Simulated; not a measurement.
# In_i in InP: formation energy and charge states

An In interstitial, placed in a void with 4 neighbours (In_i) in InP (F4̄3m), in a supercell of 54 atoms, by HSE06, at geometries from r²SCAN. Zero on the horizontal axis is the valence edge.

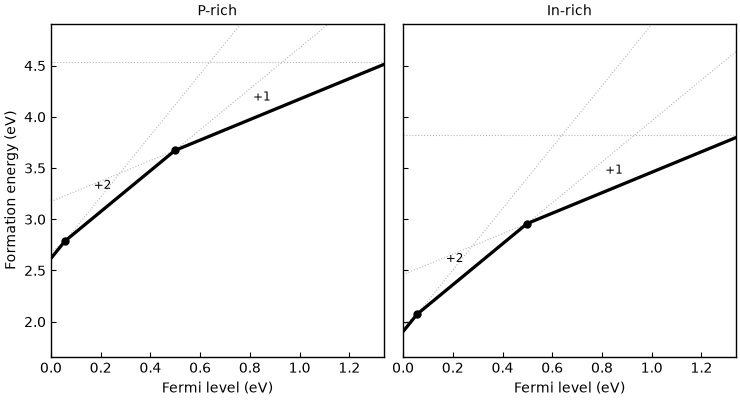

As the Fermi level rises through the gap, the lowest state goes +3 → +2 → +1. The transition levels are ε(+3/+2) = 0.06 eV and ε(+2/+1) = 0.50 eV, counted from the valence edge. ε(+3/+2) lies so close to a band edge that a cell of 54 atoms can't tell it from a shallow level. ε(+1/0) lies less than 0.2 eV outside the gap, too little to rule it out inside. Going from P-rich to In-rich conditions lowers all formation energies by 0.71 eV and leaves the transition levels where they are. Dotted lines continue the other charge states. Each limit is set by that element alone; where another compound of these elements is stable, the true range is narrower. Charge states from +3 to 0 were run. Only this site was run; in some charge states another one may be lower. Charged states carry corrections for the periodic images and the potential's zero, of up to 1.83 eV. The gap is 1.34 eV in HSE06.

Unless a measurement is named, the values are calculated.

Wall times in the study that this comes from, which may hold more runs than are used here, on shared hosts:

| run | level | formula | atoms | charge | k-mesh | cutoff | hardware | wall time |
| --- | --- | --- | --- | --- | --- | --- | --- | --- |
| SCF and fields at the nuclei | HSE06, spin-polarised | In28P27 | 55 | 0 | 2×2×2 | 420 eV | 1 × NVIDIA GB200 (shared by up to 2 runs) with 32 threads of Arm Neoverse V2 | 67 s |
| SCF | HSE06 | In28P27 | 55 | +1 | 2×2×2 | 420 eV | 1 × NVIDIA GB200 (shared by up to 2 runs) with 32 threads of Arm Neoverse V2 | 33 s |
| SCF and fields at the nuclei | HSE06, spin-polarised | In28P27 | 55 | +2 | 2×2×2 | 420 eV | 1 × NVIDIA GB200 (shared by up to 2 runs) with 32 threads of Arm Neoverse V2 | 51 s |
| SCF | HSE06 | In28P27 | 55 | +3 | 2×2×2 | 420 eV | 1 × NVIDIA GB200 (shared by up to 2 runs) with 32 threads of Arm Neoverse V2 | 29 s |
| SCF and bands | HSE06 | InP | 2 | 0 | 6×6×6 | 420 eV | 1 × NVIDIA GB200 (shared by up to 2 runs) with 32 threads of Arm Neoverse V2 | 28 s |
| place-levels (post-processing) | HSE06 | In28P27 | 55 | 0 | – | – | 32 threads of Arm Neoverse V2 | 0.22 s |

Each time is that of one step. Some steps read the files of earlier runs, which need not all be listed here.
